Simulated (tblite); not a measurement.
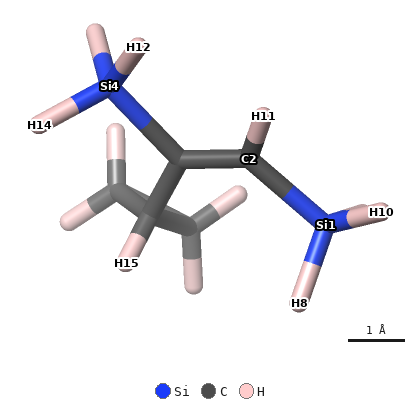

Fig. 1: The structure as given in the input (stick view, seen at a tilt; atoms are numbered from 1 in the order of the input). Bond lengths as drawn: C–C 1.35 to 1.52 Å, C–H 1.07 to 1.09 Å, C–Si 1.85 to 1.92 Å and H–Si 1.47 to 1.49 Å.

# Run report: C5H12Si2, geometry relaxation (part 1 of 4)

The run: geometry relaxation of C5H12Si2. Method and program: GFN2-xTB geometry optimisation, gas phase (tblite 0.8.0).

It belongs to a series of runs on one base structure; here: H on C replaced by cPr.

### Input file
```
{"job": {"kind": "relax", "xc": "GFN2-xTB", "basis": "xTB"}, "charge": 0, "multiplicity": 1}
Si     2.403900     1.006600    -0.731500
C      0.600300     1.348300    -0.516600
C     -0.333500     0.587400     0.100900
Si    -2.098900     1.326900     0.289600
C     -0.152300    -0.725700     0.761400
C      0.407400    -1.883000    -0.040900
C     -1.016900    -1.906800     0.392100
H      3.010200     0.554400     0.547500
H      2.604600    -0.024200    -1.778500
H      3.067900     2.258000    -1.153400
H      0.347300     2.313200    -0.923800
H     -2.089800     2.751700    -0.087100
H     -3.047700     0.582700    -0.569200
H     -2.518700     1.194100     1.713500
H      0.161600    -0.641600     1.795200
H      0.595600    -1.771200    -1.088500
H      1.110700    -2.541200     0.466300
H     -1.293700    -2.598200     1.192600
H     -1.767700    -1.822300    -0.377000
```

The first line tells a small driver script what to run in tblite; the rest is the geometry in Å.

Launched with:
```bash
OMP_NUM_THREADS=1 python <driver script> task.json out
```

### The program's output
```
step      E/eV     max force
  0    -550.04556    1.629
  1    -550.11887    1.003
  2    -550.14671    0.379
  3    -550.15903    0.276
  4    -550.16714    0.197
  5    -550.17204    0.159
  6    -550.17648    0.164
  7    -550.18027    0.174
  8    -550.18343    0.132
  9    -550.18544    0.109
 10    -550.18671    0.082
 11    -550.18774    0.080
 12    -550.18890    0.077
 13    -550.19034    0.107
 14    -550.19192    0.112
 15    -550.19328    0.099
 16    -550.19432    0.098
 17    -550.19524    0.072
 18    -550.19622    0.089
 19    -550.19716    0.073
 20    -550.19793    0.063
 21    -550.19859    0.065
 22    -550.19933    0.091
 23    -550.20026    0.082
 24    -550.20131    0.076
 25    -550.20228    0.087
 26    -550.20312    0.096
 27    -550.20390    0.102
 28    -550.20464    0.067
 29    -550.20533    0.068
 30    -550.20592    0.065
 31    -550.20637    0.060
 32    -550.20668    0.044
 33    -550.20689    0.033
 34    -550.20706    0.028
 35    -550.20724    0.031
 36    -550.20742    0.028
 37    -550.20756    0.025
 38    -550.20766    0.021
 39    -550.20776    0.030
 40    -550.20790    0.033
 41    -550.20807    0.036
 42    -550.20826    0.034
 43    -550.20843    0.036
 44    -550.20863    0.038
 45    -550.20887    0.041
 46    -550.20915    0.044
 47    -550.20938    0.037
 48    -550.20954    0.039
 49    -550.20969    0.036
 50    -550.20987    0.049
 51    -550.21008    0.050
 52    -550.21028    0.033
 53    -550.21045    0.040
 54    -550.21061    0.035
 55    -550.21079    0.040
 56    -550.21100    0.042
 57    -550.21122    0.033
 58    -550.21144    0.042
 59    -550.21172    0.048
 60    -550.21207    0.063
 61    -550.21244    0.055
 62    -550.21269    0.028
 63    -550.21284    0.027
 64    -550.21297    0.032
 65    -550.21315    0.038
 66    -550.21337    0.036
 67    -550.21358    0.028
 68    -550.21377    0.033
 69    -550.21399    0.036
 70    -550.21426    0.035
 71    -550.21451    0.042
 72    -550.21469    0.035
 73    -550.21485    0.030
 74    -550.21501    0.029
 75    -550.21527    0.035
 76    -550.21542    0.031
 77    -550.21556    0.024
 78    -550.21564    0.027
 79    -550.21573    0.028
 80    -550.21583    0.025
 81    -550.21594    0.026
 82    -550.21608    0.033
 83    -550.21625    0.032
 84    -550.21642    0.027
 85    -550.21655    0.030
 86    -550.21664    0.020
 87    -550.21671    0.018
 88    -550.21679    0.021
 89    -550.21690    0.026
 90    -550.21703    0.025
 91    -550.21714    0.018
 92    -550.21721    0.015
 93    -550.21726    0.016
 94    -550.21731    0.026
 95    -550.21737    0.021
 96    -550.21747    0.020
 97    -550.21755    0.028
 98    -550.21768    0.034
 99    -550.21784    0.027
100    -550.21798    0.021
101    -550.21807    0.018
102    -550.21813    0.016
103    -550.21819    0.017
104    -550.21826    0.015
105    -550.21831    0.031
106    -550.21840    0.021
107    -550.21851    0.019
108    -550.21873    0.034
109    -550.21883    0.032
110    -550.21894    0.019
111    -550.21900    0.019
112    -550.21911    0.026
113    -550.21927    0.039
114    -550.21949    0.045
115    -550.21970    0.037
116    -550.21988    0.037
117    -550.22007    0.031
118    -550.22030    0.049
119    -550.22058    0.045
120    -550.22084    0.045
121    -550.22117    0.050
122    -550.22157    0.052
123    -550.22243    0.080
124    -550.22311    0.066
125    -550.22429    0.069
126    -550.22484    0.106
127    -550.22547    0.128
128    -550.22527    0.126
129    -550.22748    0.057
130    -550.22809    0.059
131    -550.22945    0.071
132    -550.23064    0.069
133    -550.22980    0.145
134    -550.23176    0.049
135    -550.23203    0.035
136    -550.23243    0.034
137    -550.23266    0.034
138    -550.23304    0.037
139    -550.23344    0.034
140    -550.23381    0.036
141    -550.23405    0.037
142    -550.23427    0.031
143    -550.23447    0.032
144    -550.23471    0.027
145    -550.23493    0.032
146    -550.23518    0.035
147    -550.23546    0.035
148    -550.23580    0.034
149    -550.23608    0.064
150    -550.23648    0.045
151    -550.23684    0.042
152    -550.23746    0.046
153    -550.23782    0.043
154    -550.23839    0.044
155    -550.23892    0.054
156    -550.23957    0.064
157    -550.24032    0.062
158    -550.23158    0.243
159    -550.24114    0.052
160    -550.24162    0.041
161    -550.24047    0.146
162    -550.24294    0.047
163    -550.24361    0.037
164    -550.24122    0.192
165    -550.24468    0.037
166    -550.24526    0.038
167    -550.24386    0.172
168    -550.24663    0.041
169    -550.24725    0.041
170    -550.24728    0.117
171    -550.24904    0.046
172    -550.24971    0.045
173    -550.25009    0.134
174    -550.25203    0.058
175    -550.25274    0.059
176    -550.25371    0.099
177    -550.25511    0.064
178    -550.25570    0.063
179    -550.25703    0.092
180    -550.25767    0.066
181    -550.25856    0.064
182    -550.25915    0.064
183    -550.25951    0.056
184    -550.25997    0.053
185    -550.26058    0.048
186    -550.26104    0.040
187    -550.26133    0.035
188    -550.26159    0.043
189    -550.26191    0.034
190    -550.26240    0.045
191    -550.26291    0.048
192    -550.26333    0.048
193    -550.26392    0.050
194    -550.26466    0.069
195    -550.26560    0.080
196    -550.26658    0.078
197    -550.26707    0.094
198    -550.26812    0.095
199    -550.26886    0.074
200    -550.27039    0.073
201    -550.27132    0.086
202    -550.27356    0.123
203    -550.27561    0.118
204    -550.27888    0.102
205    -550.27927    0.155
206    -550.28056    0.169
207    -550.28301    0.054
208    -550.28432    0.061
209    -550.28203    0.283
210    -550.28722    0.057
211    -550.28840    0.050
212    -550.28796    0.201
213    -550.29034    0.037
214    -550.29083    0.039
215    -550.29146    0.061
216    -550.29173    0.042
217    -550.29226    0.039
218    -550.29252    0.038
219    -550.29292    0.034
220    -550.29315    0.033
221    -550.29339    0.031
222    -550.29364    0.035
223    -550.29394    0.037
224    -550.29433    0.040
225    -550.29480    0.046
226    -550.29518    0.051
227    -550.29556    0.050
228    -550.29593    0.042
229    -550.29676    0.046
230    -550.29708    0.039
231    -550.29758    0.036
232    -550.29792    0.045
233    -550.29815    0.027
234    -550.29833    0.025
235    -550.29854    0.020
236    -550.29868    0.020
237    -550.29885    0.021
238    -550.29898    0.021
239    -550.29909    0.024
240    -550.29919    0.021
241    -550.29927    0.019
242    -550.29934    0.016
243    -550.29939    0.019
244    -550.29944    0.020
245    -550.29948    0.019
246    -550.29953    0.016
247    -550.29959    0.017
248    -550.29965    0.015
249    -550.29970    0.016
250    -550.29975    0.018
251    -550.29979    0.020
252    -550.29983    0.017
253    -550.29987    0.011
254    -550.29991    0.017
255    -550.29996    0.019
256    -550.30002    0.017
257    -550.30007    0.013
258    -550.30011    0.012
259    -550.30014    0.014
260    -550.30017    0.012
261    -550.30019    0.012
262    -550.30021    0.009
```

### Trajectory as extended XYZ (Å, eV, eV/Å), 43 of the 263 frames kept, from step=0 to step=262
```
19
Properties=species:S:1:pos:R:3:forces:R:3 step=0 energy=-550.04556
Si    2.4039    1.0066   -0.7315    0.9980  -0.4970   0.0170
C     0.6003    1.3483   -0.5166   -0.6080  -0.9130   0.6600
C    -0.3335    0.5874    0.1009   -0.5880   1.4820  -0.3360
Si   -2.0989    1.3269    0.2896    0.0530  -0.2150   0.1620
C    -0.1523   -0.7257    0.7614    0.4220  -0.3390  -0.9710
C     0.4074   -1.8830   -0.0409    0.3580  -0.1830   0.7300
C    -1.0169   -1.9068    0.3921   -0.1260  -0.1650   0.6010
H     3.0102    0.5544    0.5475   -0.1180   0.0700  -0.3140
H     2.6046   -0.0242   -1.7785    0.0310   0.1880   0.1960
H     3.0679    2.2580   -1.1534   -0.0900  -0.1770   0.0520
H     0.3473    2.3132   -0.9238   -0.5500   0.0750   0.0500
H    -2.0898    2.7517   -0.0871    0.0040  -0.2030   0.0280
H    -3.0477    0.5827   -0.5692    0.1440   0.1520   0.1580
H    -2.5187    1.1941    1.7135    0.1060   0.0210  -0.4070
H     0.1616   -0.6416    1.7952   -0.0230  -0.0760  -0.0010
H     0.5956   -1.7712   -1.0885    0.1490   0.2190  -0.2100
H     1.1107   -2.5412    0.4663   -0.1360   0.0920  -0.1990
H    -1.2937   -2.5982    1.1926    0.0310   0.2770  -0.2760
H    -1.7677   -1.8223   -0.3770   -0.0570   0.1920   0.0570
19
Properties=species:S:1:pos:R:3:forces:R:3 step=6 energy=-550.17648
Si    2.4255    0.9787   -0.7268    0.0190  -0.0820   0.0250
C     0.5957    1.3302   -0.4980   -0.0670   0.0150  -0.0060
C    -0.3647    0.6210    0.1014   -0.0890  -0.0580  -0.0220
Si   -2.1132    1.3255    0.2949    0.0930  -0.0780   0.0030
C    -0.1376   -0.7151    0.7194    0.0450  -0.0800   0.0360
C     0.4240   -1.8835   -0.0344    0.0240   0.0060  -0.0230
C    -1.0090   -1.8967    0.4034   -0.0290  -0.0480  -0.0320
H     3.0177    0.5458    0.5407    0.0190  -0.0560  -0.0240
H     2.6212   -0.0257   -1.7758    0.0510  -0.0250   0.0200
H     3.0604    2.2358   -1.1474   -0.0140  -0.0540   0.0160
H     0.2953    2.2899   -0.9010   -0.0550   0.0940  -0.0020
H    -2.0924    2.7338   -0.0857   -0.0220   0.0860  -0.0330
H    -3.0440    0.5923   -0.5592   -0.0820  -0.0320  -0.0420
H    -2.5162    1.1920    1.6930   -0.0410  -0.0200   0.0610
H     0.1564   -0.6426    1.7590    0.0840   0.0660   0.1250
H     0.6138   -1.7545   -1.0872    0.0620   0.0080  -0.0500
H     1.1205   -2.5458    0.4610   -0.0030   0.0740  -0.0320
H    -1.2988   -2.5748    1.1951    0.0320   0.1100   0.0230
H    -1.7643   -1.7969   -0.3597   -0.0280   0.0720  -0.0410
19
Properties=species:S:1:pos:R:3:forces:R:3 step=12 energy=-550.18890
Si    2.4153    0.9575   -0.7200   -0.0710   0.0150   0.0000
C     0.5815    1.3317   -0.4999    0.0110   0.0040  -0.0040
C    -0.3748    0.6140    0.0973    0.0300   0.0430   0.0310
Si   -2.1225    1.3186    0.2952    0.0420  -0.0280  -0.0170
C    -0.1249   -0.7147    0.7226   -0.0390   0.0200  -0.0270
C     0.4299   -1.8787   -0.0447    0.0420   0.0490   0.0420
C    -1.0028   -1.8894    0.3965    0.0060   0.0320   0.0490
H     3.0252    0.5189    0.5359   -0.0230  -0.0550   0.0160
H     2.6412   -0.0397   -1.7687   -0.0080  -0.0470   0.0040
H     3.0534    2.2104   -1.1392    0.0060   0.0050   0.0080
H     0.2728    2.2971   -0.8908    0.0470  -0.0120  -0.0220
H    -2.1005    2.7311   -0.0894   -0.0210  -0.0040  -0.0010
H    -3.0611    0.5920   -0.5608   -0.0450  -0.0150  -0.0130
H    -2.5258    1.1848    1.6949   -0.0300  -0.0150   0.0290
H     0.1773   -0.6290    1.7646    0.0190  -0.0110  -0.0680
H     0.6350   -1.7451   -1.0957   -0.0220   0.0180   0.0030
H     1.1300   -2.5341    0.4526   -0.0070  -0.0040  -0.0150
H    -1.2943   -2.5481    1.2027    0.0130  -0.0140  -0.0570
H    -1.7648   -1.7681   -0.3606    0.0500   0.0180   0.0410
19
Properties=species:S:1:pos:R:3:forces:R:3 step=19 energy=-550.19716
Si    2.4056    0.9331   -0.7165   -0.0390   0.0180   0.0080
C     0.5782    1.3420   -0.5035    0.0110  -0.0130  -0.0080
C    -0.3765    0.6310    0.1040    0.0100   0.0020  -0.0260
Si   -2.1369    1.3047    0.2955   -0.0360   0.0460  -0.0070
C    -0.1117   -0.6965    0.7256    0.0100   0.0060   0.0090
C     0.4438   -1.8537   -0.0484   -0.0290  -0.0300  -0.0200
C    -0.9862   -1.8714    0.4014   -0.0150   0.0400   0.0140
H     3.0005    0.4618    0.5347   -0.0190  -0.0110   0.0380
H     2.6404   -0.0760   -1.7530   -0.0370  -0.0020  -0.0240
H     3.0500    2.1872   -1.1237    0.0320  -0.0240   0.0090
H     0.2846    2.3078   -0.9059    0.0020  -0.0420   0.0060
H    -2.1236    2.7194   -0.0912   -0.0220  -0.0380   0.0170
H    -3.0909    0.5862   -0.5607    0.0620   0.0080   0.0370
H    -2.5498    1.1667    1.6967    0.0090  -0.0120  -0.0450
H     0.2145   -0.6149    1.7578   -0.0050   0.0160   0.0340
H     0.6353   -1.7220   -1.1010    0.0130   0.0230  -0.0310
H     1.1394   -2.5179    0.4418    0.0380   0.0220  -0.0080
H    -1.2804   -2.5465    1.1913    0.0270   0.0050   0.0050
H    -1.7462   -1.7319   -0.3522   -0.0150  -0.0160  -0.0070
19
Properties=species:S:1:pos:R:3:forces:R:3 step=25 energy=-550.20228
Si    2.3994    0.9120   -0.7082    0.0320  -0.0170   0.0000
C     0.5794    1.3422   -0.5073   -0.0010   0.0190  -0.0360
C    -0.3766    0.6390    0.1039    0.0010   0.0270   0.0090
Si   -2.1378    1.3048    0.2949   -0.0480   0.0050   0.0090
C    -0.1022   -0.6824    0.7297   -0.0090   0.0030   0.0020
C     0.4483   -1.8342   -0.0587    0.0260   0.0400   0.0030
C    -0.9774   -1.8539    0.4063    0.0380  -0.0700  -0.0340
H     2.9618    0.4194    0.5530   -0.0100   0.0100  -0.0250
H     2.6084   -0.0963   -1.7545   -0.0070   0.0320   0.0140
H     3.0719    2.1560   -1.1058    0.0210  -0.0530   0.0250
H     0.2899    2.3005   -0.9233   -0.0140   0.0430  -0.0150
H    -2.1554    2.7164   -0.0883    0.0100   0.0200   0.0040
H    -3.0832    0.5740   -0.5518    0.0040  -0.0330  -0.0520
H    -2.5651    1.1451    1.6859    0.0230   0.0070   0.0320
H     0.2327   -0.5953    1.7595   -0.0100  -0.0200  -0.0020
H     0.6344   -1.6917   -1.1122   -0.0170   0.0100   0.0190
H     1.1593   -2.4890    0.4232   -0.0120  -0.0100  -0.0210
H    -1.2557   -2.5417    1.1893   -0.0150  -0.0050   0.0450
H    -1.7421   -1.7155   -0.3431   -0.0130  -0.0080   0.0210
19
Properties=species:S:1:pos:R:3:forces:R:3 step=31 energy=-550.20637
Si    2.3908    0.8938   -0.7009    0.0020  -0.0060  -0.0070
C     0.5742    1.3488   -0.5201   -0.0220   0.0140   0.0380
C    -0.3801    0.6541    0.1051   -0.0180  -0.0310   0.0040
Si   -2.1496    1.3058    0.2945    0.0460  -0.0380   0.0000
C    -0.1000   -0.6696    0.7312    0.0110  -0.0030  -0.0110
C     0.4566   -1.8132   -0.0658   -0.0160   0.0050   0.0050
C    -0.9646   -1.8521    0.4099   -0.0130   0.0260   0.0190
H     2.9298    0.3882    0.5642   -0.0060  -0.0120  -0.0170
H     2.5814   -0.1036   -1.7581    0.0190  -0.0090  -0.0030
H     3.1069    2.1148   -1.0819    0.0180   0.0140   0.0110
H     0.2900    2.3070   -0.9414   -0.0090   0.0120  -0.0040
H    -2.1778    2.7194   -0.0821   -0.0060   0.0050   0.0020
H    -3.0686    0.5532   -0.5647   -0.0040   0.0090  -0.0190
H    -2.5657    1.1325    1.6884    0.0020   0.0130   0.0030
H     0.2386   -0.5883    1.7607   -0.0090   0.0110  -0.0210
H     0.6288   -1.6605   -1.1202   -0.0180  -0.0040   0.0150
H     1.1767   -2.4696    0.4006   -0.0110   0.0180  -0.0070
H    -1.2352   -2.5372    1.1999    0.0280   0.0030  -0.0030
H    -1.7419   -1.7144   -0.3267    0.0050  -0.0280  -0.0030
19
Properties=species:S:1:pos:R:3:forces:R:3 step=37 energy=-550.20756
Si    2.3878    0.8903   -0.7018   -0.0030   0.0080   0.0030
C     0.5728    1.3556   -0.5168    0.0010  -0.0110  -0.0180
C    -0.3813    0.6559    0.1032   -0.0010   0.0130   0.0000
Si   -2.1502    1.3009    0.2933   -0.0070   0.0120  -0.0070
C    -0.0996   -0.6652    0.7301   -0.0100  -0.0010  -0.0020
C     0.4555   -1.8066   -0.0677    0.0010  -0.0150  -0.0070
C    -0.9630   -1.8499    0.4141    0.0000   0.0000   0.0120
H     2.9180    0.3732    0.5609    0.0030  -0.0200   0.0090
H     2.5800   -0.1070   -1.7593    0.0040   0.0030  -0.0090
H     3.1220    2.1046   -1.0693    0.0010   0.0160   0.0020
H     0.2860    2.3109   -0.9441    0.0060   0.0010   0.0180
H    -2.1853    2.7160   -0.0781    0.0000   0.0050  -0.0040
H    -3.0642    0.5516   -0.5747   -0.0040   0.0050   0.0010
H    -2.5643    1.1332    1.6885   -0.0050  -0.0060  -0.0050
H     0.2398   -0.5815    1.7583    0.0050   0.0070   0.0010
H     0.6196   -1.6526   -1.1221   -0.0020  -0.0020  -0.0250
H     1.1799   -2.4601    0.3933    0.0160  -0.0080   0.0090
H    -1.2209   -2.5360    1.2069   -0.0020  -0.0010   0.0070
H    -1.7425   -1.7238   -0.3221   -0.0030  -0.0090   0.0160
```

Cost: the GFN2-xTB geometry optimisation behind this (19 atoms in its input) needed 3.3 s (wall time) on one thread of Arm Neoverse N1, with a peak memory of 0.18 GiB. The host was shared, so the time is rough.
